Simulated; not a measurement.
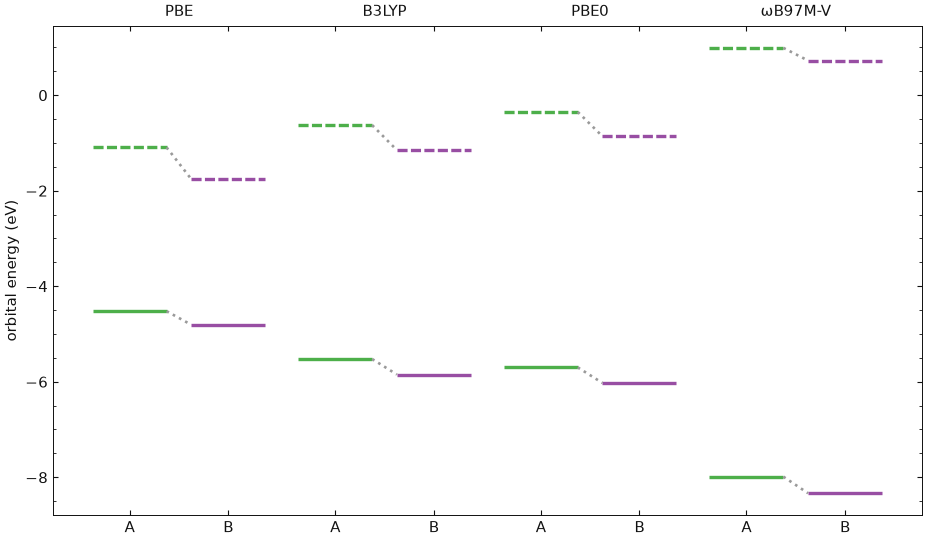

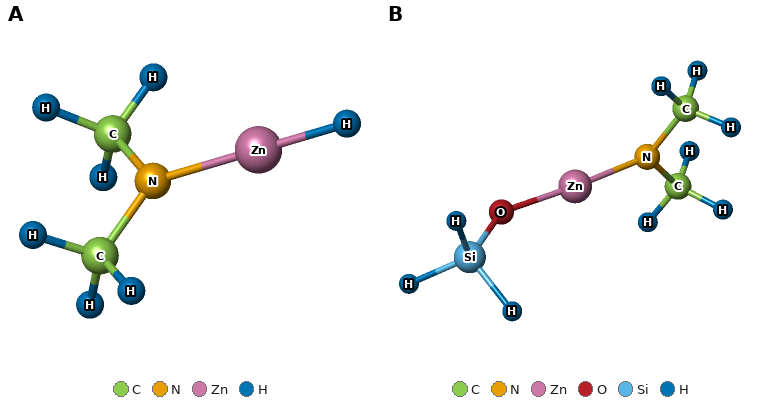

One change: A, C₂H₇NZn (SMILES C[N](C)[ZnH]), becomes B, C₂H₉NOSiZn (SMILES C[N](C)[Zn][O][SiH3]). H on Zn is replaced by SiH₃O (bound through O). HOMO (solid) and LUMO (dashed) computed in def2-TZVPP at PBE0-D4/def2-TZVP geometries, both minima by their frequencies, gas phase. Empty levels above zero depend strongly on the basis.

What does the change do to HOMO and LUMO?

PBE: the HOMO falls by 0.28 eV, the LUMO falls by 0.66 eV, and the separation goes from 3.43 to 3.05 eV. B3LYP: the HOMO falls by 0.32 eV, the LUMO falls by 0.52 eV, and the separation goes from 4.90 to 4.70 eV. PBE0: the HOMO falls by 0.33 eV, the LUMO falls by 0.51 eV, and the separation goes from 5.35 to 5.16 eV. ωB97M-V: the HOMO falls by 0.35 eV, the LUMO falls by 0.27 eV, and the separation goes from 8.98 to 9.06 eV.

Do the functionals agree on the effect?

They agree on the direction for both levels; the HOMO shift lies between −0.35 and −0.28 eV and the LUMO shift between −0.66 and −0.27 eV, while the separations themselves differ by up to 6.0 eV between functionals.

Known limits of this run: one conformer of each flexible molecule.
